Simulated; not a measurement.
## Single-point calculation of EuZn$_{5}$

System: EuZn$_{5}$ (P6/mmm, 6 atoms in the cell).
Method: DFT PBEsol, scalar-relativistic, plane waves, PAW, spin-polarised.

The structure was built on a prototype by a generator; it need not be a known phase. Figures and captions count atoms from 1; the log counts them from 0 in places.

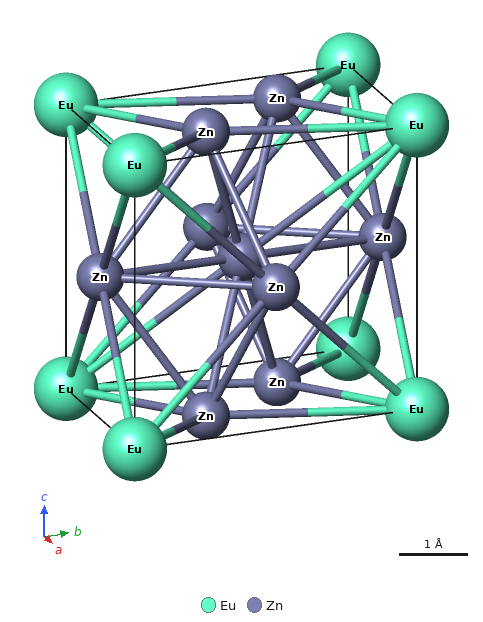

The input geometry (ball-and-stick view of the cell of the calculation, seen slightly off an axis). An atom can appear more than once, as a periodic image.

The input:
```yaml
crystal:
  lattice:
    - [5.50143781, 0.0, 0.0]
    - [-2.75071891, 4.7643849, 0.0]
    - [0.0, 0.0, 4.25763448]
  atoms:
    - { symbol: Eu, position: [0.0, 0.0, 0.0], spin: 7.0 }
    - { symbol: Zn, position: [0.3333333333, 0.6666666667, 0.0] }
    - { symbol: Zn, position: [0.6666666667, 0.3333333333, 0.0] }
    - { symbol: Zn, position: [0.5, 0.0, 0.5] }
    - { symbol: Zn, position: [0.5, 0.5, 0.5] }
    - { symbol: Zn, position: [0.0, 0.5, 0.5] }
basis:
  ecutwfc: 420
kpoints:
  mp_grid: { grid: [6, 6, 4] }
hamiltonian:
  xc: pbesol
scf:
  occupations: { method: gaussian, width: 0.1 }
  lower_state_search: "off"
output:
  forces: true
  stress: true
  eigenvalues: true
  populations: true
  hubbard: { sites: [{ species: Eu, l: f }] }
magnetization:
  spin_polarized: true
```

Command:
```bash
dft run input.yaml --threads 8 --pin off --max-ram 14336MiB --backend cpu --events-out ev --progress --plain --runs-dir out
```

Log:
```
Eu: projections on atomic orbitals take those of the free atom [Kr 4d10] 4f7 5s2 5p6 5d0 6s2, of charge +0.00 (hamiltonian.pseudopotentials.projection_atoms); the dataset's partial waves leave at most 1.0e-3 of an orbital's norm unspanned inside its sphere
Engine: dft, x86_64-unknown-linux-gnu
Pseudopotentials: kind: paw
Pseudopotential: Eu, paw, valence charge 17, recommended cutoff 420 eV (normal), Eu.paw
Pseudopotential: Zn, paw, valence charge 12, recommended cutoff 420 eV (normal), Zn.paw
Functional definition: PBEsol
  exchange = pbesol_x
  correlation = pbesol_c
Crystal: 6 atoms, lattice volume = 111.597 Å³
Basis set: ecut = 420 eV, 2205 PW (Γ), exchange–correlation on 80×80×60 points (8 copies of the dense FFT grid, shifted against one another)
Bands: 51, of which v1, the nominal top of the filled ones, is band 39 counted from 1 (38 counted from 0)
Symmetry: 24 space group operations
Space group: P6/mmm (ITA 191), of the structure as read, at distance tolerance 4.8e-5 Å
Magnetic group: BNS 191.233 (UNI 1463), of the structure as read, at distance tolerance 4.8e-5 Å
k-points: 21 of 144
Non-local potential: Eu, projectors of the file, l = 0: 3, l = 1: 2, l = 2: 2, l = 3: 3
Non-local potential: Zn, projectors of the file, l = 0: 2, l = 1: 2, l = 2: 3, l = 3: 1
PAW form: soft (Blöchl's): semilocal exchange-correlation on the pseudo side does not see the compensation charge
PAW frozen core: Eu, regenerated for the run's functional, and the local potential with it (the file was generated under x = pbe(κ = 0.804, μ = 0.2195149727645171), c = pbe(β = 0.06672455060314922))
PAW frozen core: Zn, regenerated for the run's functional, and the local potential with it (the file was generated under x = pbe(κ = 0.804, μ = 0.2195149727645171), c = pbe(β = 0.06672455060314922))
PAW one-centre angular grid: Eu, 590 points (default); XC on 64 Gauss nodes
PAW one-centre angular grid: Zn, 590 points (default); XC on 64 Gauss nodes
Initial density: superposition of atomic densities (chi_scale 0.1, normalization cell)
Starting moments: Σ|m| = 7 μB on 1 of 6 sites
Initial wavefunctions: pseudopotential atomic-orbital guess
Functional: x = pbesol(κ = 0.804, μ = 0.12345679012345678), c = pbesol(β = 0.046)
SCF iter   1: F=—  HF=-25070.167155 eV  |F-HF|=—  |Δ(HF+E_count)|=         —  Δρ=1.97e-1 (↑1.97e-1 ↓1.42e-1)  dr2=1.02e1  dr2_m=2.83e1  M=7.673 μB ∫|m|=7.712 μB  β_m=1.00  ethr=3.10e-3  ⟨swp⟩=7.1  Hψ=9324  notcnv=0  defer=5
preconditioner: auto → Kerker (q_TF=auto, 2.565 Å⁻¹)  [metal: Δε(μ)=0.014 eV  Ē_g=8.720 eV  σ=0.100 eV  W_gap=0.08  n_scr=26 (ndim 8)  ℏωp=30.4 eV  f_vac=0.000  D(μ)=5.07/eV (n_scr^D=44)]
spin=Collinear: Kerker preconditioning applied to the charge; magnetization (m = ρ↑ − ρ↓) channel mixes plain (no charge-response kernel on spin).
SCF iter   2: F=—  HF=-25062.274946 eV  |F-HF|=—  |Δ(HF+E_count)|=    7.89e0  Δρ=3.37e-2 (↑3.37e-2 ↓2.33e-2)  dr2=1.61e0  dr2_m=6.44e-1  M=7.283 μB ∫|m|=7.344 μB  β_m=1.00  ethr=3.10e-3  ⟨swp⟩=3.5  Hψ=5652  notcnv=0  defer=142
SCF iter   3: F=—  HF=-25064.510967 eV  |F-HF|=—  |Δ(HF+E_count)|=    2.24e0  Δρ=8.90e-3 (↑8.90e-3 ↓8.12e-3)  dr2=5.36e-1  dr2_m=4.28e-3  M=7.150 μB ∫|m|=7.196 μB  β_m=1.00  ethr=2.09e-3  ⟨swp⟩=2.6  Hψ=3676  notcnv=0  defer=143
SCF iter   4: F=—  HF=-25067.108308 eV  |F-HF|=—  |Δ(HF+E_count)|=    2.60e0  Δρ=3.85e-2 (↑3.85e-2 ↓4.54e-3)  dr2=1.49e0  dr2_m=4.11e-1  M=6.726 μB ∫|m|=6.757 μB  β_m=0.30  ethr=6.96e-4  ⟨swp⟩=3.5  Hψ=5187  notcnv=0  defer=148
SCF iter   5: F=—  HF=-25069.117223 eV  |F-HF|=—  |Δ(HF+E_count)|=    2.01e0  Δρ=1.67e-2 (↑1.67e-2 ↓4.30e-3)  dr2=3.59e-1  dr2_m=6.24e-2  M=6.826 μB ∫|m|=6.884 μB  β_m=1.00  ethr=6.96e-4  ⟨swp⟩=2.1  Hψ=3374  notcnv=0  defer=151
SCF iter   6: F=—  HF=-25069.989621 eV  |F-HF|=—  |Δ(HF+E_count)|=   8.72e-1  Δρ=7.59e-3 (↑7.59e-3 ↓6.60e-3)  dr2=1.13e-2  dr2_m=4.52e-2  M=6.973 μB ∫|m|=7.030 μB  β_m=1.00  ethr=4.66e-4  ⟨swp⟩=2.2  Hψ=3953  notcnv=0  defer=151
SCF iter   7: F=—  HF=-25070.176444 eV  |F-HF|=—  |Δ(HF+E_count)|=   1.87e-1  Δρ=7.89e-3 (↑7.89e-3 ↓1.51e-3)  dr2=7.61e-2  dr2_m=1.32e-2  M=7.040 μB ∫|m|=7.085 μB  β_m=1.00  ethr=1.47e-5  ⟨swp⟩=2.0  Hψ=3963  notcnv=0  defer=151
SCF iter   8: F=—  HF=-25070.349138 eV  |F-HF|=—  |Δ(HF+E_count)|=   1.73e-1  Δρ=5.79e-3 (↑5.79e-3 ↓1.46e-3)  dr2=4.60e-2  dr2_m=6.33e-3  M=7.012 μB ∫|m|=7.060 μB  β_m=0.30  ethr=1.47e-5  ⟨swp⟩=2.4  Hψ=3891  notcnv=0  defer=151
Mixer restart at iter 8: flushing history
spin-set hold released at iteration 8 (site moments contracting): the magnetisation degrees of freedom join the quasi-Newton model from the next iteration; the mixer history was flushed
SCF iter   9: F=—  HF=-25070.410335 eV  |F-HF|=—  |Δ(HF+E_count)|=   6.12e-2  Δρ=9.18e-3 (↑9.18e-3 ↓1.37e-3)  dr2=7.77e-2  dr2_m=2.74e-2  M=6.869 μB ∫|m|=6.928 μB  β_m=0.30  ethr=1.47e-5  ⟨swp⟩=2.5  Hψ=4011  notcnv=0  defer=155
SCF iter  10: F=—  HF=-25070.441038 eV  |F-HF|=—  |Δ(HF+E_count)|=   3.07e-2  Δρ=1.11e-2 (↑1.11e-2 ↓1.33e-3)  dr2=1.56e-1  dr2_m=2.68e-2  M=7.072 μB ∫|m|=7.107 μB  β_m=0.07  ethr=1.47e-5  ⟨swp⟩=2.5  Hψ=4301  notcnv=0  defer=163  recentre
SCF iter  11: F=—  HF=-25070.431227 eV  |F-HF|=—  |Δ(HF+E_count)|=   9.81e-3  Δρ=1.25e-3 (↑1.25e-3 ↓1.10e-3)  dr2=1.64e-4  dr2_m=1.38e-3  M=6.946 μB ∫|m|=7.003 μB  β_m=0.19  ethr=1.47e-5  ⟨swp⟩=2.3  Hψ=3981  notcnv=0  defer=163
SCF iter  12: F=—  HF=-25070.459952 eV  |F-HF|=—  |Δ(HF+E_count)|=   2.87e-2  Δρ=1.35e-3 (↑1.35e-3 ↓7.26e-4)  dr2=5.31e-4  dr2_m=1.08e-3  M=6.943 μB ∫|m|=7.001 μB  β_m=0.63  ethr=2.12e-7  ⟨swp⟩=3.0  Hψ=4397  notcnv=0  defer=160
SCF iter  13: F=—  HF=-25070.462803 eV  |F-HF|=—  |Δ(HF+E_count)|=   2.85e-3  Δρ=1.00e-3 (↑1.00e-3 ↓2.48e-4)  dr2=6.27e-4  dr2_m=3.89e-4  M=6.944 μB ∫|m|=7.002 μB  β_m=0.81  ethr=2.12e-7  ⟨swp⟩=2.0  Hψ=3601  notcnv=0  defer=160
SCF iter  14: F=—  HF=-25070.462833 eV  |F-HF|=—  |Δ(HF+E_count)|=   2.95e-5  Δρ=6.84e-4 (↑6.84e-4 ↓4.36e-5)  dr2=5.32e-4  dr2_m=1.18e-4  M=6.943 μB ∫|m|=7.002 μB  β_m=0.85  ethr=2.12e-7  ⟨swp⟩=2.0  Hψ=2925  notcnv=0  defer=160
SCF iter  15: F=—  HF=-25070.462804 eV  |F-HF|=—  |Δ(HF+E_count)|=   2.88e-5  Δρ=1.17e-4 (↑1.17e-4 ↓4.15e-5)  dr2=2.02e-5  dr2_m=2.75e-6  M=6.949 μB ∫|m|=7.007 μB  β_m=0.67  ethr=2.12e-7  ⟨swp⟩=1.5  Hψ=2117  notcnv=0  defer=160
SCF iter  16: F=—  HF=-25070.462801 eV  |F-HF|=—  |Δ(HF+E_count)|=   3.41e-6  Δρ=1.32e-5 (↑1.32e-5 ↓7.06e-6)  dr2=3.11e-7  dr2_m=4.22e-8  M=6.950 μB ∫|m|=7.008 μB  β_m=0.62  ethr=2.63e-8  ⟨swp⟩=2.1  Hψ=3139  notcnv=0  defer=161
SCF iter  17: F=—  HF=-25070.462801 eV  |F-HF|=—  |Δ(HF+E_count)|=   8.75e-9  Δρ=1.96e-5 (↑1.96e-5 ↓4.40e-6)  dr2=5.16e-7  dr2_m=8.47e-8  M=6.950 μB ∫|m|=7.009 μB  β_m=0.62  ethr=1.30e-10  ⟨swp⟩=12.4  Hψ=11309  notcnv=0
iter 18 met the thresholds in force, and the SCF goes on: an eigenvalue changes by 1.33 meV, over its tolerance of 0.50 meV (output.eigenvalues, Limitations)
SCF iter  18: F=-25070.462801 eV  HF=-25070.462801 eV  |F-HF|=5.79e-8  |Δ(HF+E_count)|=   6.09e-9  Δρ=5.63e-6 (↑5.63e-6 ↓1.73e-6)  dr2=5.56e-8  dr2_m=6.97e-9  M=6.950 μB ∫|m|=7.008 μB  β_m=0.56  ethr=1.30e-10  ⟨swp⟩=3.5  Hψ=7831  notcnv=0
SCF iter  19: F=-25070.462801 eV  HF=-25070.462801 eV  |F-HF|=7.27e-9  |Δ(HF+E_count)|=   4.58e-9  Δρ=1.22e-6 (↑1.22e-6 ↓1.06e-6)  dr2=6.53e-9  dr2_m=1.40e-10  M=6.950 μB ∫|m|=7.008 μB  ethr=7.22e-11  ⟨swp⟩=2.9  Hψ=7475  notcnv=0
SCF 1 converged in 19 iterations: F = -25070.462801 eV  dr2 = 6.53e-9
  greatest PAW one-centre occupation: 1.000 electrons in one spin orbital (limit 2), on the Eu atom at site 0 (counted from 0), in its partial waves of l = 0
```

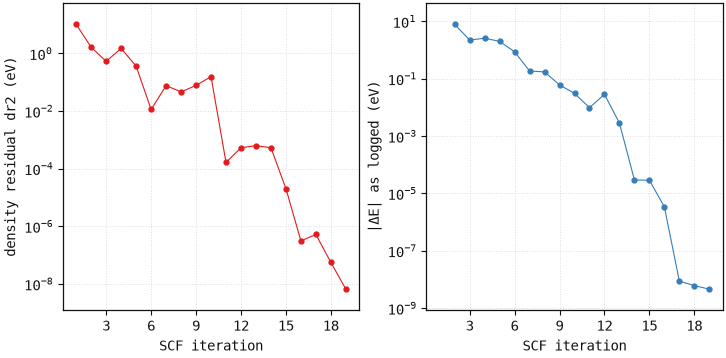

Convergence of the self-consistent field: density residual dr2 and size of the energy change against the SCF iteration. The residual falls unevenly and jumps up by a factor of two or more 4 times on the way down.

```
SCF converged after 19 iterations
an eigenvalue changed by more than its tolerance at an iteration that met the thresholds in force, so the SCF went on 1 time: the last check found none over its tolerance
Magnetization: 6.9501 μB (41.9750 up, 35.0250 down)
Absolute magnetization: 7.0108 μB (∫|ρ↑−ρ↓|, with the PAW one-centre terms)
Spin contamination: 0.0391 ħ² per cell (⟨S²⟩ above its minimum at these occupations)
Per-site moments (μB) at R_I (Å): [(6.720003730579314, 1.310205847610031), (-1.5225687569596347e-5, 1.095575021334205), (-1.522568757021054e-5, 1.095575021334205), (0.00021239750230757096, 1.095575021334205), (0.0002123975023074322, 1.095575021334205), (0.00021239750230727194, 1.095575021334205)]
Free energy (F): -25070.462801 eV
Harris-Foulkes:  -25070.462801 eV  (|F-HF|=7.27e-9)
Internal energy: -25070.444467 eV  (E = F + TS)
E sigma→0 (E₀):  -25070.453634 eV
Entropy (-TS):   -0.018333 eV (-3.056 meV/atom)
Fermi energy:    10.500805 eV
--- Per-component energies (eV) ---
  E_band       = 215.688690
  E_kinetic    = 1009.372637
  E_local      = -9971.664126  (includes V_loc(G=0)·N_el)
  E_nonlocal   = 3524.782175
  E_hartree    = 4146.240990
  E_xc         = -858.707481
  E_vxc        = -470.262415  (∫ρ·V_xc dr)
  E_paw        = -15219.988401  (= ΣΔE_a)
  E_vpaw       = -2169.024129  (= ΣTr[D̂ρ^β])
  E_aug_tail   = -0.001856  (compensation charges beyond the density's cutoff)
  E_ewald      = -7705.052011
  E_core_change = 4.573606  (= ΣΔE_core)
  E_smearing   = -0.018333  (= −TS)
  E_closure    = -0.000000  (closes the sum)
  Σ components = -25070.462801   (vs F -25070.462801, Δ=0.00e0)
--- Forces (eV/Å), atoms counted from 1 ---
  atom   1  Eu     0.00000000    -0.00000000     0.00000000
  atom   2  Zn     0.00000000     0.00000000     0.00000000
  atom   3  Zn     0.00000000    -0.00000000     0.00000000
  atom   4  Zn    -0.00000000     0.00000000     0.00000000
  atom   5  Zn     0.00000000     0.00000000     0.00000000
  atom   6  Zn     0.00000000     0.00000000     0.00000000
  max |Σ_I F_I| component: 1.89e-29 eV/Å
--- Stress (GPa, compression-positive) ---
       -5.411340       0.000000       0.000000
        0.000000      -5.411340       0.000000
        0.000000       0.000000      -5.544589
  P = ⅓ Tr σ = -5.4558 GPa (-54.558 kbar)
--- Band table (eV; the first three rows and the last of 42) ---
  k-point 0 ↑: bands = ["-30.6587", "-9.4353", "-9.4353", "-9.3168", "1.2872", "2.6301", "2.8317", "2.8317", "2.9386", "2.9386", "2.9735", "3.0995", "3.0995", "3.1751", "3.2002", "3.2002", "3.2355", "3.3398", "3.3398", "3.5261", "3.5261", "3.5419", "3.6370", "3.6734", "3.6734", "3.7203", "3.7203", "3.9772", "3.9994", "3.9994", "7.0094", "7.9441", "7.9441", "9.4885", "10.0505", "10.0505", "10.1011", "10.2429", "10.2466", "10.2466", "10.3201", "10.4876", "10.5852", "10.5852", "13.3483", "13.7094", "13.7094", "15.0803", "15.0803", "16.0946", "16.1032"]
  k-point 1 ↑: bands = ["-30.6571", "-9.4300", "-9.4300", "-9.3709", "1.7815", "2.6332", "2.8056", "2.8453", "2.8453", "2.9586", "2.9586", "3.0128", "3.0128", "3.2385", "3.2385", "3.2696", "3.3274", "3.3274", "3.4462", "3.5648", "3.6248", "3.6248", "3.6317", "3.6893", "3.6893", "3.8286", "3.8286", "3.8308", "3.8308", "3.9773", "6.6014", "7.4760", "8.3068", "8.3068", "9.9986", "9.9986", "10.2212", "10.2212", "10.2373", "10.2470", "10.2621", "10.4011", "10.4011", "12.3606", "12.5036", "12.7550", "12.7550", "14.0089", "14.0089", "15.6437", "16.9692"]
  k-point 2 ↑: bands = ["-30.6555", "-9.4246", "-9.4246", "-9.4240", "2.4311", "2.4750", "2.7248", "2.7248", "3.1176", "3.1176", "3.1396", "3.1396", "3.1766", "3.2518", "3.2518", "3.2895", "3.3027", "3.3027", "3.4193", "3.4193", "3.6265", "3.6955", "3.6955", "3.7650", "3.7664", "3.7664", "3.9661", "3.9661", "3.9716", "3.9773", "4.0722", "8.4048", "9.0021", "9.0021", "9.7941", "9.8923", "9.8923", "10.0635", "10.0635", "10.2303", "10.2512", "10.2804", "10.2804", "10.9433", "11.2087", "11.2087", "14.4740", "14.4740", "15.0655", "15.2331", "17.0753"]
  k-point 20 ↓: bands = ["-27.6390", "-7.2088", "-7.2088", "-7.1908", "2.7882", "2.7882", "2.8420", "2.8957", "2.8957", "2.9754", "3.0123", "3.1456", "3.1456", "3.1556", "3.1556", "3.3955", "3.3955", "3.4028", "3.4798", "3.5370", "3.5710", "3.5710", "3.6213", "3.6275", "3.6275", "3.6809", "3.7803", "3.7955", "3.7955", "5.2540", "5.2540", "6.3489", "6.3489", "8.6287", "8.7531", "12.2274", "12.2274", "13.0183", "13.0183", "14.4968", "14.6508", "14.6715", "14.8797", "14.8797", "14.9054", "14.9054", "15.0487", "16.4229", "16.6944", "17.2198", "17.2198"]
--- Löwdin populations: 6 sites ---
  site symbol       q [e]    m [muB]
     0     Eu     18.5132     6.9952
     1     Zn     11.2131    -0.0111
     2     Zn     11.2131    -0.0111
     3     Zn     11.2408    -0.0107
     4     Zn     11.2408    -0.0107
     5     Zn     11.2408    -0.0107
  spilling = 0.030365 (of n_electrons = 77.000000)
--- Occupation matrices: 1 shell (Löwdin-built; ε = 2.00e-2, provisional) ---
  Eu0 f_4F: site group D6h (6/mmm)
  Eu0 f_4F up     Tr n = 6.7880  λ = 0.966 0.966 0.968 0.971 0.972 0.972 0.973  [7× z3 0.14 E1u(0.29)]
  Eu0 f_4F dn     Tr n = 0.0304  λ = 0.003 0.003 0.004 0.004 0.004 0.005 0.007  [7× z3 0.14 E1u(0.29)]
  Tr n, λ and their labels are of the run-group-symmetrised matrices; stabiliser: 24 of 48 elements of G0×{1,Θ} (closed), max defect 3.7e-15 at τ = 4.2e-3
```

File populations.tsv:
```
# site	symbol	l	j	q_up	q_dn
# orbitals = lowdin
# n_electrons = 77.000000
# spilling = 0.030365
# projection_atom_Eu: [Kr 4d10] 4f7 5s2 5p6 5d0 6s2
0	Eu	0_5S	-	0.991727	0.993496
0	Eu	0_6S	-	0.522185	0.497670
0	Eu	1_5P	-	2.997610	2.995752
0	Eu	2_5D	-	1.454658	1.241642
0	Eu	3_4F	-	6.788014	0.030428
1	Zn	0_4S	-	0.620192	0.631944
1	Zn	2_3D	-	4.980787	4.980180
2	Zn	0_4S	-	0.620192	0.631944
2	Zn	2_3D	-	4.980787	4.980180
3	Zn	0_4S	-	0.632358	0.643497
3	Zn	2_3D	-	4.982687	4.982288
4	Zn	0_4S	-	0.632358	0.643497
4	Zn	2_3D	-	4.982687	4.982288
5	Zn	0_4S	-	0.632358	0.643497
5	Zn	2_3D	-	4.982687	4.982288
```

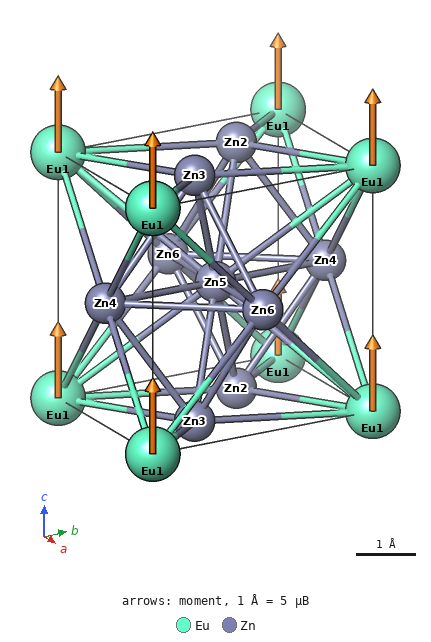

Magnetic moments of the sites as orange arrows (ball-and-stick view of the cell of the calculation, seen slightly off an axis; atoms are numbered from 1 in the order of the input); small moments hardly show. The run is collinear, so the axis drawn is arbitrary. Site moments: Eu1 (6.72 μB). They are counted near the atoms and needn't add up to the moment of the cell.

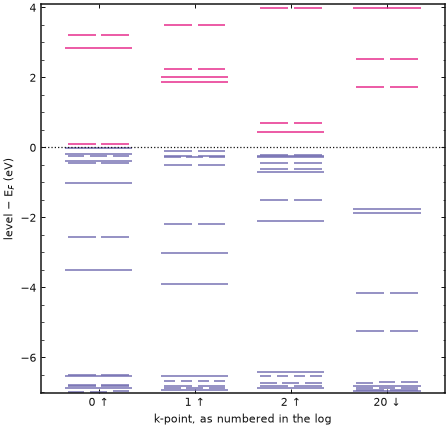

Kohn–Sham levels near the Fermi level (dotted) at the few k-points that the log prints; levels within 0.02 eV of each other stand side by side. The system is metallic on the full mesh.

Key numbers:

```json
{"quantity": "outcome", "value": "converged"}
{"quantity": "space group (tolerance 0.01 Å)", "value": "P6/mmm (191)"}
{"quantity": "electrons treated", "value": "77"}
{"quantity": "free energy", "value": "−25070.4628 eV"}
{"quantity": "Fermi energy", "value": "10.501 eV"}
{"quantity": "gap on the k-point mesh", "value": "none (metallic)"}
{"quantity": "net moment of the cell", "value": "6.95 μB"}
{"quantity": "integrated absolute moment", "value": "7.01 μB"}
{"quantity": "pressure", "value": "−5.46 GPa"}
{"quantity": "largest force (length of the vector)", "value": "under 0.001 eV/Å"}
{"quantity": "hardware", "value": "8 threads of Intel Xeon (Granite Rapids), 32 GiB of memory available, shared host"}
{"quantity": "wall time", "value": "4.5 s (CPU time 30 s)"}
{"quantity": "peak memory", "value": "0.78 GiB"}
```

Notes:

The electronic state found may not be the lowest one. The cell is under a tension of 5.5 GPa at this level, so it is not at its equilibrium volume.
